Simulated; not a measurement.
# Work function of S/Mg(0001)

A slab of S/Mg(0001) between vacuum on both sides (PBE, 6 × 6 k-points in the plane). The curve is the electrostatic potential energy of an electron, averaged over planes parallel to the surface; zero is the Fermi level.

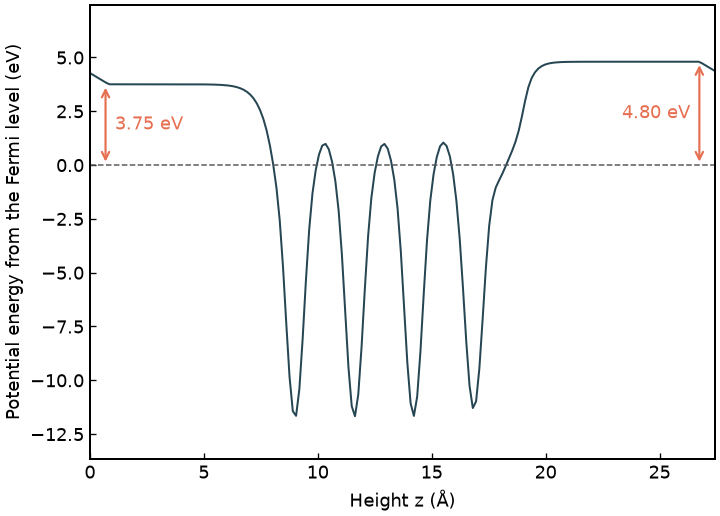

Away from the slab the potential is flat, and its height above the Fermi level is the work function: 4.80 eV on the upper face and 3.75 eV on the lower one. The difference of 1.05 eV is the step that the slab's dipole makes between its two sides. The kink at the cell's edge is the counter-step of the dipole correction. There is one S atom to 35.7 Å² of surface. S sits on the upper face alone, in fcc hollows; whether it would rather sit elsewhere isn't told here. The lower face is bare. Near the atoms the curve depends on how their cores are smoothed; only its flat parts count here. With so few layers the work function can still change by about a tenth of an eV as the slab grows.

Values given without a source come from calculations.

Measured cost: 2.6 min on 2 threads of Arm Neoverse V1, shared host (relaxation of atoms and DOS, PBE, Mg16S, 17 atoms, k-mesh 6×6×1, cutoff 420 eV).
